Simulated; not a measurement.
# SnB$_{2}$SiH$_{8}$: molecular dynamics (part 3 of 5)

SnB$_{2}$SiH$_{8}$; RKS r2SCAN-D4/def2-SVP. It belongs to a series of runs on one base structure; here: dynamics from the highest image of the converged band.

Geometry of the input (Å):
```
B  -0.6199  1.7211  -0.4908
B  -0.1693  0.5172  0.3812
Si -0.1930  -0.6172  2.0217
Sn 0.6910  -0.4944  -1.5342
H  -1.7195  1.1871  -0.7235
H  -0.3341  2.7333  -1.0648
H  1.2087  -0.5718  2.5501
H  -1.1173  -0.1094  3.0801
H  -0.5300  -2.0472  1.7400
H  0.6447  0.4028  -2.9925
H  -0.1184  -1.9841  -1.7904
H  2.3342  -0.7925  -1.1429
```

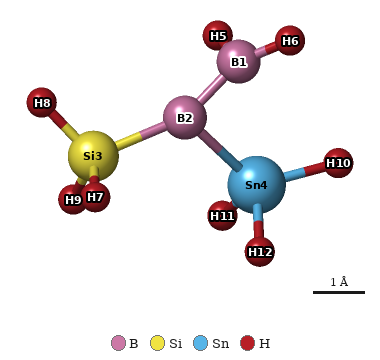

**Figure 1.** The geometry at step 43 of the log (ball-and-stick view, seen at a tilt; atoms are numbered from 1 in the order of the input).

Trajectory as extended XYZ, continued
```
12
Properties=species:S:1:pos:R:3:forces:R:3 step=16 time_fs=8.0 energy=-15186.21766 temperature=55.7
B    -0.6118    1.7207   -0.5116    0.0273  -0.3022   0.3238
B    -0.1611    0.5279    0.3873   -0.0214   0.1188  -0.2851
Si   -0.1840   -0.6204    2.0051   -0.0048  -0.2043   0.2050
Sn    0.6840   -0.4929   -1.5291    0.5657  -0.2098  -0.0226
H    -1.7068    1.1791   -0.7429   -0.0346   0.1095  -0.0232
H    -0.2896    2.7399   -1.0376   -0.0130   0.1040  -0.1823
H     1.1903   -0.5818    2.5995    0.0080   0.1544  -0.0051
H    -1.1814   -0.1486    3.0143    0.0401  -0.0222   0.0215
H    -0.4298   -2.0677    1.7225   -0.1092  -0.0014  -0.0678
H     0.8003    0.3897   -2.9948   -0.1757  -0.0422   0.0036
H     0.0530   -2.0745   -1.7730   -0.2093   0.1689  -0.0490
H     2.3312   -0.8171   -1.1127   -0.0729   0.1266   0.0812
12
Properties=species:S:1:pos:R:3:forces:R:3 step=19 time_fs=9.5 energy=-15186.20557 temperature=46.4
B    -0.6099    1.7199   -0.5143    0.0088  -0.3068   0.3279
B    -0.1596    0.5307    0.3869   -0.0214   0.0735  -0.2573
Si   -0.1823   -0.6218    2.0023   -0.0241   0.0164   0.2323
Sn    0.6830   -0.4928   -1.5281    0.5305  -0.1930  -0.0686
H    -1.7054    1.1842   -0.7479   -0.0557   0.1008  -0.0203
H    -0.2852    2.7369   -1.0371    0.0104   0.1588  -0.2161
H     1.1836   -0.5756    2.6070    0.0615   0.1638   0.0171
H    -1.1915   -0.1572    3.0033    0.0423  -0.0211   0.0232
H    -0.4142   -2.0575    1.7184   -0.1491  -0.2328  -0.1171
H     0.8204    0.3856   -2.9961   -0.1962  -0.0503   0.0161
H     0.0742   -2.0829   -1.7725   -0.2383   0.1746  -0.0526
H     2.3211   -0.8140   -1.1041    0.0313   0.1161   0.1153
12
Properties=species:S:1:pos:R:3:forces:R:3 step=22 time_fs=11.0 energy=-15186.19768 temperature=40.3
B    -0.6079    1.7185   -0.5163    0.0103  -0.1610   0.2380
B    -0.1582    0.5335    0.3860   -0.0164  -0.0022  -0.1961
Si   -0.1806   -0.6233    1.9997   -0.0350   0.1600   0.2365
Sn    0.6820   -0.4926   -1.5271    0.4930  -0.1653  -0.1042
H    -1.7053    1.1914   -0.7534   -0.0711   0.0875  -0.0141
H    -0.2806    2.7371   -1.0412    0.0008   0.0939  -0.1813
H     1.1783   -0.5658    2.6148    0.0889   0.1606   0.0280
H    -1.2008   -0.1663    2.9929    0.0390  -0.0189   0.0273
H    -0.4018   -2.0522    1.7118   -0.1619  -0.3691  -0.1431
H     0.8363    0.3804   -2.9972   -0.2093  -0.0502   0.0199
H     0.0902   -2.0875   -1.7730   -0.2632   0.1627  -0.0539
H     2.3116   -0.8084   -1.0930    0.1249   0.1021   0.1429
12
Properties=species:S:1:pos:R:3:forces:R:3 step=24 time_fs=12.0 energy=-15186.19662 temperature=39.5
B    -0.6067    1.7173   -0.5174    0.0143  -0.0065   0.1387
B    -0.1573    0.5354    0.3851   -0.0117  -0.0642  -0.1417
Si   -0.1795   -0.6242    1.9981   -0.0363   0.1782   0.2234
Sn    0.6815   -0.4925   -1.5265    0.4790  -0.1454  -0.1169
H    -1.7060    1.1973   -0.7573   -0.0737   0.0783  -0.0075
H    -0.2776    2.7385   -1.0462   -0.0185   0.0031  -0.1298
H     1.1757   -0.5574    2.6204    0.0864   0.1504   0.0257
H    -1.2064   -0.1726    2.9862    0.0340  -0.0173   0.0309
H    -0.3955   -2.0530    1.7057   -0.1511  -0.3715  -0.1396
H     0.8444    0.3764   -2.9977   -0.2131  -0.0451   0.0164
H     0.0978   -2.0887   -1.7740   -0.2761   0.1465  -0.0532
H     2.3067   -0.8034   -1.0839    0.1667   0.0934   0.1534
12
Properties=species:S:1:pos:R:3:forces:R:3 step=27 time_fs=13.5 energy=-15186.20041 temperature=42.4
B    -0.6047    1.7157   -0.5188    0.0060   0.2348  -0.0281
B    -0.1559    0.5382    0.3837   -0.0062  -0.1609  -0.0515
Si   -0.1778   -0.6255    1.9958   -0.0298   0.0880   0.1824
Sn    0.6807   -0.4924   -1.5256    0.4871  -0.1201  -0.1150
H    -1.7084    1.2075   -0.7632   -0.0618   0.0663   0.0069
H    -0.2734    2.7403   -1.0558   -0.0478  -0.1412  -0.0424
H     1.1734   -0.5421    2.6292    0.0527   0.1236   0.0076
H    -1.2144   -0.1823    2.9768    0.0245  -0.0157   0.0363
H    -0.3886   -2.0604    1.6941   -0.1087  -0.2424  -0.1017
H     0.8527    0.3696   -2.9981   -0.2112  -0.0302   0.0028
H     0.1043   -2.0878   -1.7764   -0.2877   0.1140  -0.0492
H     2.3023   -0.7943   -1.0676    0.1830   0.0838   0.1521
12
Properties=species:S:1:pos:R:3:forces:R:3 step=30 time_fs=15.0 energy=-15186.20678 temperature=47.3
B    -0.6027    1.7144   -0.5203   -0.0337   0.4001  -0.1647
B    -0.1546    0.5406    0.3821   -0.0076  -0.2434   0.0329
Si   -0.1762   -0.6267    1.9937   -0.0174  -0.0843   0.1276
Sn    0.6800   -0.4924   -1.5247    0.5314  -0.1050  -0.0885
H    -1.7120    1.2192   -0.7689   -0.0329   0.0561   0.0257
H    -0.2702    2.7392   -1.0663   -0.0557  -0.2238   0.0187
H     1.1721   -0.5241    2.6381   -0.0034   0.0855  -0.0224
H    -1.2217   -0.1924    2.9682    0.0151  -0.0152   0.0395
H    -0.3840   -2.0729    1.6804   -0.0479  -0.0176  -0.0371
H     0.8565    0.3621   -2.9985   -0.2006  -0.0093  -0.0178
H     0.1045   -2.0845   -1.7799   -0.2876   0.0788  -0.0415
H     2.3018   -0.7833   -1.0480    0.1401   0.0782   0.1276
12
Properties=species:S:1:pos:R:3:forces:R:3 step=33 time_fs=16.5 energy=-15186.21250 temperature=51.7
B    -0.6008    1.7140   -0.5220   -0.1023   0.4346  -0.2307
B    -0.1533    0.5426    0.3806   -0.0202  -0.2939   0.0964
Si   -0.1745   -0.6280    1.9916   -0.0079  -0.2485   0.0746
Sn    0.6794   -0.4923   -1.5238    0.5974  -0.1013  -0.0456
H    -1.7164    1.2321   -0.7740    0.0032   0.0451   0.0458
H    -0.2681    2.7334   -1.0766   -0.0297  -0.2019   0.0283
H     1.1708   -0.5044    2.6465   -0.0595   0.0408  -0.0534
H    -1.2288   -0.2028    2.9604    0.0090  -0.0157   0.0385
H    -0.3805   -2.0859    1.6658    0.0141   0.2044   0.0325
H     0.8560    0.3544   -2.9992   -0.1826   0.0134  -0.0392
H     0.0986   -2.0795   -1.7843   -0.2739   0.0491  -0.0296
H     2.3042   -0.7707   -1.0257    0.0522   0.0737   0.0824
12
Properties=species:S:1:pos:R:3:forces:R:3 step=35 time_fs=17.5 energy=-15186.21566 temperature=54.2
B    -0.5997    1.7142   -0.5235   -0.1547   0.3851  -0.2294
B    -0.1524    0.5435    0.3797   -0.0356  -0.3043   0.1228
Si   -0.1735   -0.6290    1.9903   -0.0082  -0.3174   0.0466
Sn    0.6791   -0.4923   -1.5232    0.6408  -0.1037  -0.0151
H    -1.7193    1.2412   -0.7770    0.0239   0.0355   0.0577
H    -0.2671    2.7271   -1.0831    0.0053  -0.1314   0.0052
H     1.1693   -0.4906    2.6515   -0.0861   0.0105  -0.0693
H    -1.2334   -0.2099    2.9557    0.0076  -0.0163   0.0352
H    -0.3780   -2.0923    1.6565    0.0494   0.3103   0.0718
H     0.8535    0.3494   -3.0002   -0.1676   0.0271  -0.0503
H     0.0913   -2.0756   -1.7876   -0.2568   0.0357  -0.0195
H     2.3065   -0.7614   -1.0098   -0.0179   0.0690   0.0445
12
Properties=species:S:1:pos:R:3:forces:R:3 step=38 time_fs=19.0 energy=-15186.22021 temperature=57.7
B    -0.5982    1.7151   -0.5260   -0.2214   0.2409  -0.1741
B    -0.1512    0.5445    0.3785   -0.0681  -0.2841   0.1375
Si   -0.1719   -0.6306    1.9883   -0.0240  -0.3309   0.0201
Sn    0.6787   -0.4923   -1.5223    0.6848  -0.1107   0.0218
H    -1.7233    1.2555   -0.7803    0.0395   0.0160   0.0696
H    -0.2654    2.7156   -1.0928    0.0716   0.0204  -0.0560
H     1.1654   -0.4700    2.6578   -0.0992  -0.0318  -0.0797
H    -1.2401   -0.2208    2.9492    0.0092  -0.0167   0.0264
H    -0.3734   -2.0963    1.6438    0.0873   0.3708   0.1097
H     0.8467    0.3425   -3.0025   -0.1424   0.0423  -0.0574
H     0.0759   -2.0690   -1.7929   -0.2199   0.0275  -0.0014
H     2.3095   -0.7462   -0.9852   -0.1175   0.0564  -0.0165
12
Properties=species:S:1:pos:R:3:forces:R:3 step=41 time_fs=20.5 energy=-15186.22539 temperature=61.7
B    -0.5972    1.7165   -0.5289   -0.2466   0.0916  -0.0962
B    -0.1501    0.5449    0.3777   -0.1084  -0.2275   0.1271
Si   -0.1703   -0.6325    1.9863   -0.0580  -0.2295   0.0142
Sn    0.6785   -0.4923   -1.5214    0.6842  -0.1162   0.0360
H    -1.7264    1.2701   -0.7821    0.0307  -0.0086   0.0718
H    -0.2622    2.7045   -1.1038    0.1298   0.1545  -0.1100
H     1.1595   -0.4499    2.6624   -0.0762  -0.0662  -0.0712
H    -1.2467   -0.2322    2.9433    0.0139  -0.0158   0.0152
H    -0.3669   -2.0926    1.6334    0.1050   0.3011   0.1163
H     0.8368    0.3364   -3.0061   -0.1157   0.0486  -0.0495
H     0.0558   -2.0618   -1.7982   -0.1715   0.0328   0.0194
H     2.3101   -0.7298   -0.9610   -0.1871   0.0351  -0.0732
12
Properties=species:S:1:pos:R:3:forces:R:3 step=43 time_fs=21.5 energy=-15186.22902 temperature=64.5
B    -0.5968    1.7175   -0.5309   -0.2297   0.0320  -0.0582
B    -0.1494    0.5449    0.3772   -0.1373  -0.1753   0.1104
Si   -0.1692   -0.6338    1.9850   -0.0874  -0.1057   0.0209
Sn    0.6783   -0.4923   -1.5209    0.6528  -0.1162   0.0291
H    -1.7281    1.2798   -0.7825    0.0125  -0.0260   0.0675
H    -0.2585    2.6988   -1.1123    0.1497   0.1945  -0.1190
H     1.1546   -0.4373    2.6646   -0.0437  -0.0835  -0.0560
H    -1.2509   -0.2399    2.9396    0.0172  -0.0141   0.0078
H    -0.3614   -2.0863    1.6278    0.1064   0.1889   0.1033
H     0.8288    0.3329   -3.0091   -0.0978   0.0476  -0.0355
H     0.0402   -2.0566   -1.8015   -0.1348   0.0418   0.0340
H     2.3083   -0.7184   -0.9457   -0.2080   0.0160  -0.1042
12
Properties=species:S:1:pos:R:3:forces:R:3 step=46 time_fs=23.0 energy=-15186.23257 temperature=67.2
B    -0.5965    1.7191   -0.5341   -0.1543   0.0298  -0.0460
B    -0.1487    0.5446    0.3767   -0.1812  -0.0841   0.0763
Si   -0.1677   -0.6359    1.9831   -0.1328   0.1315   0.0426
Sn    0.6783   -0.4923   -1.5200    0.5573  -0.1075  -0.0063
H    -1.7305    1.2938   -0.7819   -0.0238  -0.0493   0.0543
H    -0.2504    2.6936   -1.1272    0.1403   0.1556  -0.0750
H     1.1466   -0.4200    2.6669    0.0191  -0.1010  -0.0243
H    -1.2569   -0.2518    2.9341    0.0201  -0.0101  -0.0011
H    -0.3512   -2.0741    1.6213    0.0976  -0.0434   0.0643
H     0.8152    0.3286   -3.0141   -0.0709   0.0399  -0.0045
H     0.0146   -2.0481   -1.8058   -0.0766   0.0576   0.0557
H     2.3019   -0.7011   -0.9246   -0.1947  -0.0189  -0.1360
12
Properties=species:S:1:pos:R:3:forces:R:3 step=49 time_fs=24.5 energy=-15186.23098 temperature=66.0
B    -0.5966    1.7208   -0.5373   -0.0451   0.1002  -0.0790
B    -0.1484    0.5442    0.3764   -0.2239   0.0140   0.0359
Si   -0.1663   -0.6379    1.9812   -0.1686   0.3633   0.0678
Sn    0.6783   -0.4924   -1.5191    0.4100  -0.0869  -0.0653
H    -1.7334    1.3068   -0.7801   -0.0533  -0.0634   0.0375
H    -0.2393    2.6916   -1.1436    0.0913   0.0295   0.0221
H     1.1391   -0.4048    2.6687    0.0798  -0.1105   0.0082
H    -1.2624   -0.2638    2.9286    0.0188  -0.0052  -0.0054
H    -0.3388   -2.0628    1.6161    0.0846  -0.2801   0.0190
H     0.8000    0.3250   -3.0192   -0.0442   0.0285   0.0320
H    -0.0126   -2.0383   -1.8089   -0.0195   0.0692   0.0751
H     2.2913   -0.6843   -0.9064   -0.1299  -0.0587  -0.1478
12
Properties=species:S:1:pos:R:3:forces:R:3 step=51 time_fs=25.5 energy=-15186.22730 temperature=63.2
B    -0.5967    1.7220   -0.5396    0.0248   0.1488  -0.1068
B    -0.1485    0.5439    0.3762   -0.2513   0.0800   0.0071
Si   -0.1655   -0.6391    1.9800   -0.1820   0.4695   0.0781
Sn    0.6784   -0.4924   -1.5185    0.2908  -0.0668  -0.1118
H    -1.7359    1.3147   -0.7784   -0.0598  -0.0655   0.0268
H    -0.2308    2.6908   -1.1544    0.0491  -0.0649   0.0937
H     1.1349   -0.3959    2.6700    0.1083  -0.1140   0.0247
H    -1.2659   -0.2719    2.9249    0.0153  -0.0022  -0.0053
H    -0.3296   -2.0583    1.6129    0.0793  -0.3909  -0.0024
H     0.7893    0.3231   -3.0223   -0.0265   0.0212   0.0550
H    -0.0311   -2.0310   -1.8101    0.0155   0.0709   0.0860
H     2.2827   -0.6737   -0.8961   -0.0636  -0.0861  -0.1450
12
Properties=species:S:1:pos:R:3:forces:R:3 step=54 time_fs=27.0 energy=-15186.22136 temperature=58.6
B    -0.5968    1.7241   -0.5432    0.0962   0.1685  -0.1235
B    -0.1489    0.5436    0.3760   -0.2894   0.1750  -0.0365
Si   -0.1643   -0.6406    1.9782   -0.1814   0.5026   0.0738
Sn    0.6785   -0.4925   -1.5176    0.0990  -0.0293  -0.1802
H    -1.7408    1.3254   -0.7755   -0.0429  -0.0576   0.0136
H    -0.2172    2.6883   -1.1688   -0.0063  -0.1644   0.1748
H     1.1306   -0.3847    2.6724    0.1221  -0.1178   0.0352
H    -1.2709   -0.2842    2.9192    0.0072   0.0009  -0.0015
H    -0.3143   -2.0587    1.6081    0.0807  -0.4273  -0.0053
H     0.7728    0.3204   -3.0259    0.0001   0.0142   0.0811
H    -0.0585   -2.0187   -1.8104    0.0601   0.0606   0.0978
H     2.2688   -0.6594   -0.8831    0.0545  -0.1254  -0.1293
12
Properties=species:S:1:pos:R:3:forces:R:3 step=57 time_fs=28.5 energy=-15186.21769 temperature=55.7
B    -0.5967    1.7266   -0.5470    0.1119   0.0918  -0.0846
B    -0.1500    0.5437    0.3756   -0.3213   0.2591  -0.0761
Si   -0.1633   -0.6416    1.9764   -0.1532   0.3773   0.0447
Sn    0.6787   -0.4926   -1.5168   -0.0805   0.0129  -0.2311
H    -1.7465    1.3348   -0.7722    0.0015  -0.0401   0.0036
H    -0.2037    2.6823   -1.1795   -0.0332  -0.1732   0.1958
H     1.1288   -0.3761    2.6755    0.0982  -0.1209   0.0269
H    -1.2757   -0.2963    2.9135   -0.0021   0.0015   0.0048
H    -0.2973   -2.0679    1.6033    0.0906  -0.2974   0.0295
H     0.7563    0.3181   -3.0278    0.0264   0.0143   0.0916
H    -0.0845   -2.0052   -1.8085    0.0929   0.0335   0.1035
H     2.2561   -0.6479   -0.8729    0.1689  -0.1588  -0.1088
12
Properties=species:S:1:pos:R:3:forces:R:3 step=60 time_fs=30.0 energy=-15186.21442 temperature=53.2
B    -0.5964    1.7291   -0.5509    0.0794  -0.0703   0.0127
B    -0.1517    0.5442    0.3751   -0.3424   0.3233  -0.1043
Si   -0.1624   -0.6424    1.9747   -0.1001   0.1553   0.0039
Sn    0.6788   -0.4927   -1.5160   -0.2158   0.0548  -0.2494
H    -1.7521    1.3434   -0.7689    0.0551  -0.0203  -0.0066
H    -0.1909    2.6728   -1.1861   -0.0244  -0.0878   0.1515
H     1.1292   -0.3700    2.6791    0.0465  -0.1217   0.0043
H    -1.2805   -0.3085    2.9079   -0.0090  -0.0005   0.0110
H    -0.2783   -2.0834    1.5991    0.0983  -0.0635   0.0854
H     0.7404    0.3162   -3.0277    0.0518   0.0222   0.0839
H    -0.1086   -1.9910   -1.8045    0.1130  -0.0086   0.1031
H     2.2470   -0.6397   -0.8651    0.2476  -0.1830  -0.0955
12
Properties=species:S:1:pos:R:3:forces:R:3 step=62 time_fs=31.0 energy=-15186.21093 temperature=50.5
B    -0.5961    1.7308   -0.5535    0.0451  -0.1996   0.0974
B    -0.1532    0.5450    0.3747   -0.3479   0.3504  -0.1126
Si   -0.1618   -0.6429    1.9736   -0.0566  -0.0001  -0.0207
Sn    0.6789   -0.4927   -1.5155   -0.2696   0.0800  -0.2394
H    -1.7553    1.3489   -0.7667    0.0841  -0.0096  -0.0159
H    -0.1826    2.6653   -1.1886   -0.0033   0.0033   0.0968
H     1.1300   -0.3675    2.6816    0.0060  -0.1191  -0.0136
H    -1.2839   -0.3166    2.9043   -0.0109  -0.0028   0.0137
H    -0.2645   -2.0949    1.5973    0.0971   0.1016   0.1211
H     0.7304    0.3151   -3.0266    0.0677   0.0309   0.0695
H    -0.1234   -1.9816   -1.8005    0.1202  -0.0421   0.0998
H     2.2437   -0.6364   -0.8610    0.2679  -0.1929  -0.0960
12
Properties=species:S:1:pos:R:3:forces:R:3 step=65 time_fs=32.5 energy=-15186.20454 temperature=45.6
B    -0.5956    1.7330   -0.5573    0.0047  -0.3646   0.2174
B    -0.1560    0.5467    0.3739   -0.3398   0.3608  -0.1033
Si   -0.1610   -0.6436    1.9718    0.0079  -0.1841  -0.0443
Sn    0.6790   -0.4928   -1.5148   -0.2911   0.1101  -0.1933
H    -1.7586    1.3570   -0.7638    0.1032  -0.0015  -0.0358
H    -0.1702    2.6544   -1.1908    0.0322   0.1411   0.0105
H     1.1313   -0.3657    2.6851   -0.0482  -0.1071  -0.0365
H    -1.2891   -0.3288    2.8991   -0.0085  -0.0068   0.0143
H    -0.2420   -2.1098    1.5968    0.0823   0.2979   0.1554
H     0.7166    0.3141   -3.0238    0.0892   0.0461   0.0380
H    -0.1433   -1.9683   -1.7928    0.1243  -0.0939   0.0913
H     2.2437   -0.6350   -0.8567    0.2438  -0.1980  -0.1135
12
Properties=species:S:1:pos:R:3:forces:R:3 step=68 time_fs=34.0 energy=-15186.20097 temperature=42.8
B    -0.5950    1.7344   -0.5607    0.0104  -0.4232   0.2800
B    -0.1595    0.5491    0.3728   -0.3107   0.3300  -0.0641
Si   -0.1602   -0.6444    1.9701    0.0559  -0.2670  -0.0481
Sn    0.6790   -0.4928   -1.5141   -0.2538   0.1280  -0.1230
H    -1.7596    1.3650   -0.7617    0.0856  -0.0046  -0.0635
H    -0.1572    2.6464   -1.1927    0.0437   0.2160  -0.0359
H     1.1316   -0.3662    2.6878   -0.0792  -0.0825  -0.0462
H    -1.2944   -0.3412    2.8943   -0.0002  -0.0101   0.0108
H    -0.2178   -2.1184    1.5996    0.0532   0.3850   0.1550
H     0.7048    0.3141   -3.0202    0.1066   0.0592   0.0023
H    -0.1606   -1.9570   -1.7832    0.1246  -0.1384   0.0800
H     2.2487   -0.6378   -0.8548    0.1639  -0.1924  -0.1473
12
Properties=species:S:1:pos:R:3:forces:R:3 step=70 time_fs=35.0 energy=-15186.20177 temperature=43.4
B    -0.5947    1.7349   -0.5626    0.0475  -0.3822   0.2726
B    -0.1622    0.5511    0.3720   -0.2803   0.2866  -0.0214
Si   -0.1596   -0.6451    1.9689    0.0728  -0.2566  -0.0403
Sn    0.6790   -0.4928   -1.5137   -0.2100   0.1320  -0.0733
H    -1.7593    1.3702   -0.7610    0.0566  -0.0121  -0.0850
H    -0.1480    2.6435   -1.1944    0.0269   0.2098  -0.0293
H     1.1308   -0.3676    2.6891   -0.0824  -0.0586  -0.0427
H    -1.2980   -0.3496    2.8912    0.0074  -0.0114   0.0069
H    -0.2010   -2.1197    1.6033    0.0286   0.3711   0.1335
H     0.6981    0.3148   -3.0178    0.1155   0.0641  -0.0189
H    -0.1706   -1.9510   -1.7758    0.1252  -0.1589   0.0717
H     2.2542   -0.6419   -0.8553    0.0922  -0.1838  -0.1737
```

The r2SCAN-D4/def2-SVP dynamics run behind this (12 atoms in its input) took 9.3 min of wall time on 2 threads of Intel Xeon Platinum 8259CL (Skylake/Cascade Lake), with a peak memory of 0.2 GiB. Launch command: `dft run input.yaml --threads 2 --pin off --max-ram 3072MiB --backend cpu --events-out ev --progress --plain --runs-dir out`. The host was shared, so the time is rough. The program was a development build.
